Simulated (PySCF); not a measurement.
Run report: C3BN3, geometry relaxation

The run: geometry relaxation of C3BN3. Method and program: HF/3-21G, RHF (PySCF 2.14.0).

The geometry comes from this level: PBE0-D4/def2-TZVP. Figures and captions count atoms from 1; the log counts them from 0 in places.

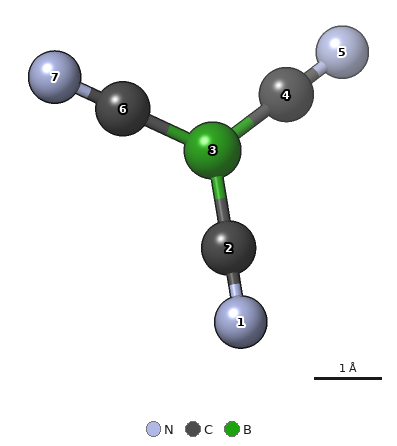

*The structure as given in the input (ball-and-stick view, seen at a tilt; atoms are numbered from 1 in the order of the input).*

Bond lengths as drawn: B–C 1.52 Å and C–N 1.15 Å.

Input file (job.py):
```python
from pyscf import gto
from pyscf.geomopt.geometric_solver import kernel as optimise

mol = gto.M(
    atom='mol.xyz',
    max_memory=1860,
    spin=0,
    basis='3-21g',
    charge=0,
    verbose=3,
)

mf = mol.RHF()
mf.conv_tol = 1e-10
converged, mol_eq = optimise(mf, maxsteps=60, convergence_set='GAU_TIGHT')
print('converged:', converged)
print(mol_eq.tostring())

mf.reset(mol_eq)
mol = mol_eq
mf.kernel()
if not mf.converged:
    mf = mf.newton().run(mf.mo_coeff, mf.mo_occ)
e_final = mf.e_tot
print('E = %.10f Eh' % e_final)
```

File mol.xyz:
```
7

N      1.190800    -2.122900     1.122800
C      0.680800    -1.211200     0.635600
B      0.008700    -0.009700    -0.006500
C     -1.173300    -0.209300    -0.939600
N     -2.070100    -0.360700    -1.647700
C      0.518700     1.391400     0.284500
N      0.905600     2.454400     0.505200
```

Launched with:
```bash
OMP_NUM_THREADS=1 python job.py
```

Log:
```
#|     Arguments passed to driver run_optimizer():      |#
convergence_set           GAU_TIGHT
customengine              <pyscf.geomopt.geometric_solver.PySCFEngine object>
maxiter                   60
----------------------------------------------------------
Custom engine selected.
Bonds will be generated from interatomic distances less than 1.20 times sum of covalent radii
21 internal coordinates being used (instead of 21 Cartesians)
Internal coordinate system (atoms numbered from 1):
Distance 1-2
Distance 2-3
Distance 3-4
Distance 3-6
Distance 4-5
Distance 6-7
Angle 2-3-6
Angle 4-3-6
LinearAngleX 1-2-3
LinearAngleY 1-2-3
LinearAngleX 3-4-5
LinearAngleY 3-4-5
LinearAngleX 3-6-7
LinearAngleY 3-6-7
Out-of-Plane 3-2-4-6
Translation-X 1-7
Translation-Y 1-7
Translation-Z 1-7
Rotation-A 1-7
Rotation-B 1-7
Rotation-C 1-7
<class 'geometric.internal.Distance'> : 6
<class 'geometric.internal.Angle'> : 2
<class 'geometric.internal.LinearAngle'> : 6
<class 'geometric.internal.OutOfPlane'> : 1
<class 'geometric.internal.TranslationX'> : 1
<class 'geometric.internal.TranslationY'> : 1
<class 'geometric.internal.TranslationZ'> : 1
<class 'geometric.internal.RotationA'> : 1
<class 'geometric.internal.RotationB'> : 1
<class 'geometric.internal.RotationC'> : 1
> ===== Optimization Info: ====
> Job type: Energy minimization
> Maximum number of optimization cycles: 60
> Initial / maximum trust radius (Angstrom): 0.100 / 0.300
> Convergence Criteria:
> Will converge when all 5 criteria are reached:
>  |Delta-E| < 1.00e-06
>  RMS-Grad  < 1.00e-05
>  Max-Grad  < 1.50e-05
>  RMS-Disp  < 4.00e-05
>  Max-Disp  < 6.00e-05
> === End Optimization Info ===

Geometry optimization cycle 1
Cartesian coordinates (Angstrom)
 Atom        New coordinates             dX        dY        dZ
   N   1.190800  -2.122900   1.122800    0.000000  0.000000  0.000000
   C   0.680800  -1.211200   0.635600    0.000000  0.000000  0.000000
   B   0.008700  -0.009700  -0.006500    0.000000  0.000000  0.000000
   C  -1.173300  -0.209300  -0.939600    0.000000  0.000000  0.000000
   N  -2.070100  -0.360700  -1.647700    0.000000  0.000000  0.000000
   C   0.518700   1.391400   0.284500    0.000000  0.000000  0.000000
   N   0.905600   2.454400   0.505200    0.000000  0.000000  0.000000

WARN: Mole.unit (angstrom) is changed to Bohr

converged SCF energy = -299.950864609201
--------------- RHF_Scanner gradients ---------------
         x                y                z
0 N     0.0122386264    -0.0218777057     0.0116904012
1 C    -0.0134757506     0.0240882258    -0.0128727453
2 B    -0.0000159668    -0.0000336089    -0.0000118117
3 C     0.0236137890     0.0039748740     0.0186526859
4 N    -0.0214458515    -0.0036180034    -0.0169382342
5 C    -0.0100875429    -0.0277412750    -0.0057505192
6 N     0.0091726965     0.0252074933     0.0052302233
----------------------------------------------
cycle 1: E = -299.950864609  dE = -299.951  norm(grad) = 0.0708886
Step    0 : Gradient = 2.679e-02/3.046e-02 (rms/max) Energy = -299.9508646092
Hessian Eigenvalues: 4.50000e-02 5.00000e-02 5.00000e-02 ... 1.32709e+00 1.32734e+00 1.32796e+00

Geometry optimization cycle 2
Cartesian coordinates (Angstrom)
 Atom        New coordinates             dX        dY        dZ
   N   1.188095  -2.117999   1.120276   -0.002705  0.004901 -0.002524
   C   0.682991  -1.215052   0.637666    0.002191 -0.003852  0.002066
   B   0.008758  -0.009747  -0.006573    0.000058 -0.000047 -0.000073
   C  -1.177057  -0.209892  -0.942607   -0.003757 -0.000592 -0.003007
   N  -2.065363  -0.359808  -1.643893    0.004737  0.000892  0.003807
   C   0.520285   1.395770   0.285379    0.001585  0.004370  0.000879
   N   0.903490   2.448727   0.504053   -0.002110 -0.005673 -0.001147
converged SCF energy = -299.951693741118
--------------- RHF_Scanner gradients ---------------
         x                y                z
0 N    -0.0010263450     0.0018339958    -0.0009819760
1 C     0.0011474273    -0.0020449184     0.0011032988
2 B     0.0000042304    -0.0000011785    -0.0000169917
3 C    -0.0020129393    -0.0003356405    -0.0015776743
4 N     0.0017993120     0.0003035344     0.0014166431
5 C     0.0008556490     0.0023515530     0.0004965131
6 N    -0.0007673344    -0.0021073457    -0.0004398129
----------------------------------------------
cycle 2: E = -299.951693741  dE = -0.000829132  norm(grad) = 0.00598488
Step    1 : Displace = 5.116e-03/6.160e-03 (rms/max) Trust = 1.000e-01 (=) Grad = 2.262e-03/2.591e-03 (rms/max) E (change) = -299.9516937411 (-8.291e-04) Quality = 0.928
Hessian Eigenvalues: 4.50001e-02 5.00000e-02 5.00000e-02 ... 1.32721e+00 1.32773e+00 1.43336e+00

Geometry optimization cycle 3
Cartesian coordinates (Angstrom)
 Atom        New coordinates             dX        dY        dZ
   N   1.188312  -2.118370   1.120297    0.000216 -0.000372  0.000021
   C   0.682743  -1.214709   0.637493   -0.000249  0.000343 -0.000174
   B   0.008585  -0.009687  -0.006325   -0.000173  0.000060  0.000248
   C  -1.176722  -0.209855  -0.942295    0.000335  0.000037  0.000312
   N  -2.065576  -0.359944  -1.644232   -0.000214 -0.000136 -0.000339
   C   0.520126   1.395424   0.285334   -0.000159 -0.000346 -0.000045
   N   0.903732   2.449141   0.504029    0.000242  0.000414 -0.000023
converged SCF energy = -299.951699413794
--------------- RHF_Scanner gradients ---------------
         x                y                z
0 N     0.0000326085    -0.0000587195     0.0000328811
1 C    -0.0000260894     0.0000586381    -0.0000471233
2 B    -0.0000291735     0.0000056639     0.0000330722
3 C     0.0000698102     0.0000041806     0.0000374858
4 N    -0.0000575876    -0.0000083985    -0.0000455503
5 C    -0.0000127384    -0.0000689409    -0.0000250461
6 N     0.0000231703     0.0000675762     0.0000142806
----------------------------------------------
cycle 3: E = -299.951699414  dE = -5.67268e-06  norm(grad) = 0.000191093
Step    2 : Displace = 4.237e-04/4.802e-04 (rms/max) Trust = 1.414e-01 (+) Grad = 7.223e-05/7.962e-05 (rms/max) E (change) = -299.9516994138 (-5.673e-06) Quality = 0.967
Hessian Eigenvalues: 4.51452e-02 5.00000e-02 5.00000e-02 ... 1.32721e+00 1.32773e+00 1.47647e+00

Geometry optimization cycle 4
Cartesian coordinates (Angstrom)
 Atom        New coordinates             dX        dY        dZ
   N   1.187982  -2.118302   1.120754   -0.000330  0.000069  0.000457
   C   0.682869  -1.214720   0.637373    0.000126 -0.000011 -0.000120
   B   0.009313  -0.009787  -0.007244    0.000728 -0.000100 -0.000918
   C  -1.176622  -0.209847  -0.942445    0.000100  0.000008 -0.000150
   N  -2.065929  -0.359865  -1.643790   -0.000352  0.000079  0.000442
   C   0.520223   1.395387   0.285191    0.000097 -0.000036 -0.000143
   N   0.903363   2.449133   0.504461   -0.000369 -0.000008  0.000432
converged SCF energy = -299.951699305798
--------------- RHF_Scanner gradients ---------------
         x                y                z
0 N     0.0000108411    -0.0000132158     0.0000015996
1 C    -0.0000471170     0.0000196751     0.0000445699
2 B     0.0001101116    -0.0000118597    -0.0001390724
3 C    -0.0000280118     0.0000081813     0.0000627991
4 N    -0.0000078370    -0.0000024786    -0.0000154092
5 C    -0.0000469421    -0.0000142866     0.0000479322
6 N     0.0000089551     0.0000139843    -0.0000024193
----------------------------------------------
cycle 4: E = -299.951699306  dE = 1.07996e-07  norm(grad) = 0.000215828
Step    3 : Displace = 5.915e-04/1.176e-03 (rms/max) Trust = 2.000e-01 (+) Grad = 8.158e-05/1.778e-04 (rms/max) E (change) = -299.9516993058 (+1.080e-07) Quality = -2.412
Not rejecting step - energy change meets convergence criteria
Hessian Eigenvalues: 5.00000e-02 5.00000e-02 5.00000e-02 ... 1.31899e+00 1.32724e+00 1.32779e+00

Geometry optimization cycle 5
Cartesian coordinates (Angstrom)
 Atom        New coordinates             dX        dY        dZ
   N   1.188146  -2.118319   1.120533    0.000164 -0.000018 -0.000221
   C   0.682817  -1.214717   0.637434   -0.000053  0.000003  0.000062
   B   0.008949  -0.009745  -0.006788   -0.000364  0.000042  0.000455
   C  -1.176672  -0.209844  -0.942383   -0.000050  0.000002  0.000062
   N  -2.065751  -0.359890  -1.643999    0.000177 -0.000026 -0.000209
   C   0.520175   1.395400   0.285255   -0.000048  0.000013  0.000064
   N   0.903536   2.449116   0.504248    0.000173 -0.000017 -0.000214
converged SCF energy = -299.951699412042
--------------- RHF_Scanner gradients ---------------
         x                y                z
0 N    -0.0000004543     0.0000027095    -0.0000032753
1 C    -0.0000120835    -0.0000003219     0.0000201597
2 B     0.0000392740    -0.0000043358    -0.0000503856
3 C    -0.0000178003     0.0000018598     0.0000170170
4 N     0.0000046030     0.0000004628     0.0000000444
5 C    -0.0000134147     0.0000030385     0.0000190984
6 N    -0.0000001243    -0.0000034129    -0.0000026586
----------------------------------------------
cycle 5: E = -299.951699412  dE = -1.06244e-07  norm(grad) = 7.66467e-05
Step    4 : Displace = 2.901e-04/5.846e-04 (rms/max) Trust = 2.957e-04 (-) Grad = 2.897e-05/6.403e-05 (rms/max) E (change) = -299.9516994120 (-1.062e-07) Quality = 0.997
Hessian Eigenvalues: 5.00000e-02 5.00000e-02 5.00000e-02 ... 1.32429e+00 1.32728e+00 1.32789e+00

Geometry optimization cycle 6
Cartesian coordinates (Angstrom)
 Atom        New coordinates             dX        dY        dZ
   N   1.188231  -2.118339   1.120401    0.000085 -0.000020 -0.000132
   C   0.682780  -1.214715   0.637466   -0.000037  0.000002  0.000031
   B   0.008746  -0.009713  -0.006529   -0.000204  0.000032  0.000259
   C  -1.176696  -0.209847  -0.942346   -0.000024 -0.000003  0.000038
   N  -2.065651  -0.359921  -1.644115    0.000100 -0.000031 -0.000117
   C   0.520149   1.395416   0.285293   -0.000026  0.000016  0.000038
   N   0.903641   2.449119   0.504130    0.000105  0.000003 -0.000118
converged SCF energy = -299.951699427974
--------------- RHF_Scanner gradients ---------------
         x                y                z
0 N     0.0000008688    -0.0000014051     0.0000009910
1 C    -0.0000011965     0.0000009744    -0.0000014784
2 B    -0.0000001730     0.0000006172     0.0000000916
3 C     0.0000013293    -0.0000008918     0.0000016930
4 N    -0.0000012918     0.0000000739    -0.0000014313
5 C    -0.0000000424    -0.0000013328    -0.0000001785
6 N     0.0000005056     0.0000019642     0.0000003126
----------------------------------------------
cycle 6: E = -299.951699428  dE = -1.5932e-08  norm(grad) = 4.88568e-06
Step    5 : Displace = 1.652e-04/3.313e-04 (rms/max) Trust = 4.182e-04 (+) Grad = 1.847e-06/2.330e-06 (rms/max) E (change) = -299.9516994280 (-1.593e-08) Quality = 0.999
Hessian Eigenvalues: 5.00000e-02 5.00000e-02 5.00000e-02 ... 1.32570e+00 1.32731e+00 1.32808e+00

Geometry optimization cycle 7
Cartesian coordinates (Angstrom)
 Atom        New coordinates             dX        dY        dZ
   N   1.188239  -2.118334   1.120407    0.000008  0.000005  0.000006
   C   0.682784  -1.214714   0.637469    0.000004  0.000001  0.000004
   B   0.008745  -0.009718  -0.006531   -0.000001 -0.000005 -0.000003
   C  -1.176698  -0.209843  -0.942350   -0.000002  0.000005 -0.000004
   N  -2.065655  -0.359912  -1.644117   -0.000004  0.000009 -0.000002
   C   0.520147   1.395410   0.285291   -0.000003 -0.000007 -0.000002
   N   0.903639   2.449111   0.504130   -0.000002 -0.000008 -0.000000
converged SCF energy = -299.951699427986
--------------- RHF_Scanner gradients ---------------
         x                y                z
0 N    -0.0000001901     0.0000003877     0.0000000773
1 C     0.0000006290    -0.0000001088     0.0000001542
2 B    -0.0000001534    -0.0000001685    -0.0000001215
3 C    -0.0000003940     0.0000002444    -0.0000002233
4 N     0.0000002409     0.0000002495     0.0000002195
5 C     0.0000002038    -0.0000001401    -0.0000000996
6 N    -0.0000003361    -0.0000004642    -0.0000000066
----------------------------------------------
cycle 7: E = -299.951699428  dE = -1.20508e-11  norm(grad) = 1.23421e-06
```

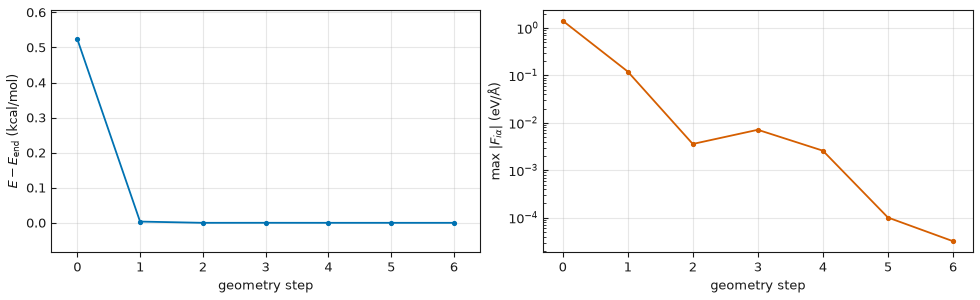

*Progress of the relaxation, step by step (steps are counted from 0).*

Over 6 geometry steps the energy falls by 0.52 kcal/mol. The largest force component goes from 1.4 to under 0.0001 eV/Å. The largest moves after the best rigid fit, 0.006 Å, are those of N1, N5 and N7. By element the largest moves are N 0.006 Å, C 0.004 Å. B stays in place. Distances before and after: C4–N5 1.153 → 1.142 Å, B3–C4 1.519 → 1.524 Å. (Atoms are counted from 1 in the order of the input.)

```
Step    6 : Displace = 8.063e-06/1.112e-05 (rms/max) Trust = 5.915e-04 (+) Grad = 4.665e-07/6.567e-07 (rms/max) E (change) = -299.9516994280 (-1.205e-11) Quality = 0.611
Hessian Eigenvalues: 5.00000e-02 5.00000e-02 5.00000e-02 ... 1.32570e+00 1.32731e+00 1.32808e+00
Converged! =D

converged: True
N           1.18823884       -2.11833385        1.12040736
C           0.68278398       -1.21471401        0.63746919
B           0.00874463       -0.00971841       -0.00653123
C          -1.17669790       -0.20984281       -0.94234972
N          -2.06565491       -0.35991191       -1.64411709
C           0.52014656        1.39540993        0.28529149
N           0.90363879        2.44911105        0.50412999
converged SCF energy = -299.951699427986
E = -299.9516994280 Eh
```

Trajectory as extended XYZ (Å, eV, eV/Å), 7 frames, from step=0 to step=6:
```
7
Properties=species:S:1:pos:R:3:forces:R:3 step=0 energy=-8162.07883
N     1.1908   -2.1229    1.1228   -0.6293   1.1250  -0.6011
C     0.6808   -1.2112    0.6356    0.6930  -1.2387   0.6619
B     0.0087   -0.0097   -0.0065    0.0008   0.0017   0.0006
C    -1.1733   -0.2093   -0.9396   -1.2143  -0.2044  -0.9592
N    -2.0701   -0.3607   -1.6477    1.1028   0.1860   0.8710
C     0.5187    1.3914    0.2845    0.5187   1.4265   0.2957
N     0.9056    2.4544    0.5052   -0.4717  -1.2962  -0.2689
7
Properties=species:S:1:pos:R:3:forces:R:3 step=1 energy=-8162.10139
N     1.1881   -2.1180    1.1203    0.0528  -0.0943   0.0505
C     0.6830   -1.2151    0.6377   -0.0590   0.1052  -0.0567
B     0.0088   -0.0097   -0.0066   -0.0002   0.0001   0.0009
C    -1.1771   -0.2099   -0.9426    0.1035   0.0173   0.0811
N    -2.0654   -0.3598   -1.6439   -0.0925  -0.0156  -0.0728
C     0.5203    1.3958    0.2854   -0.0440  -0.1209  -0.0255
N     0.9035    2.4487    0.5041    0.0395   0.1084   0.0226
7
Properties=species:S:1:pos:R:3:forces:R:3 step=2 energy=-8162.10155
N     1.1883   -2.1184    1.1203   -0.0017   0.0030  -0.0017
C     0.6827   -1.2147    0.6375    0.0013  -0.0030   0.0024
B     0.0086   -0.0097   -0.0063    0.0015  -0.0003  -0.0017
C    -1.1767   -0.2099   -0.9423   -0.0036  -0.0002  -0.0019
N    -2.0656   -0.3599   -1.6442    0.0030   0.0004   0.0023
C     0.5201    1.3954    0.2853    0.0007   0.0035   0.0013
N     0.9037    2.4491    0.5040   -0.0012  -0.0035  -0.0007
7
Properties=species:S:1:pos:R:3:forces:R:3 step=3 energy=-8162.10154
N     1.1880   -2.1183    1.1208   -0.0006   0.0007  -0.0001
C     0.6829   -1.2147    0.6374    0.0024  -0.0010  -0.0023
B     0.0093   -0.0098   -0.0072   -0.0057   0.0006   0.0072
C    -1.1766   -0.2098   -0.9424    0.0014  -0.0004  -0.0032
N    -2.0659   -0.3599   -1.6438    0.0004   0.0001   0.0008
C     0.5202    1.3954    0.2852    0.0024   0.0007  -0.0025
N     0.9034    2.4491    0.5045   -0.0005  -0.0007   0.0001
7
Properties=species:S:1:pos:R:3:forces:R:3 step=4 energy=-8162.10155
N     1.1881   -2.1183    1.1205    0.0000  -0.0001   0.0002
C     0.6828   -1.2147    0.6374    0.0006   0.0000  -0.0010
B     0.0089   -0.0097   -0.0068   -0.0020   0.0002   0.0026
C    -1.1767   -0.2098   -0.9424    0.0009  -0.0001  -0.0009
N    -2.0658   -0.3599   -1.6440   -0.0002   0.0000   0.0000
C     0.5202    1.3954    0.2853    0.0007  -0.0002  -0.0010
N     0.9035    2.4491    0.5042    0.0000   0.0002   0.0001
7
Properties=species:S:1:pos:R:3:forces:R:3 step=5 energy=-8162.10155
N     1.1882   -2.1183    1.1204    0.0000   0.0001  -0.0001
C     0.6828   -1.2147    0.6375    0.0001  -0.0001   0.0001
B     0.0087   -0.0097   -0.0065    0.0000   0.0000   0.0000
C    -1.1767   -0.2098   -0.9423   -0.0001   0.0000  -0.0001
N    -2.0657   -0.3599   -1.6441    0.0001   0.0000   0.0001
C     0.5201    1.3954    0.2853    0.0000   0.0001   0.0000
N     0.9036    2.4491    0.5041    0.0000  -0.0001   0.0000
7
Properties=species:S:1:pos:R:3:forces:R:3 step=6 energy=-8162.10155
N     1.1882   -2.1183    1.1204    0.0000   0.0000   0.0000
C     0.6828   -1.2147    0.6375    0.0000   0.0000   0.0000
B     0.0087   -0.0097   -0.0065    0.0000   0.0000   0.0000
C    -1.1767   -0.2098   -0.9424    0.0000   0.0000   0.0000
N    -2.0657   -0.3599   -1.6441    0.0000   0.0000   0.0000
C     0.5201    1.3954    0.2853    0.0000   0.0000   0.0000
N     0.9036    2.4491    0.5041    0.0000   0.0000   0.0000
```

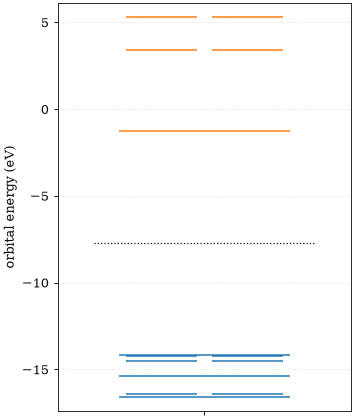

*Orbital energies near the frontier; the dotted line parts filled from empty levels, and levels within 0.02 eV of each other stand side by side.*

Highest filled −14.15 eV, lowest empty −1.27 eV, 12.88 eV apart.

Results in brief:

- outcome: converged
- total energy: −299.951699 hartree
- basis functions: 63
- HOMO: −14.15 eV
- LUMO: −1.27 eV
- dipole moment: 0.00 D
- hardware: 1 thread of Arm Neoverse V2, 24 GiB of memory available, shared host
- wall time: 7.2 s
- peak memory: 0.15 GiB
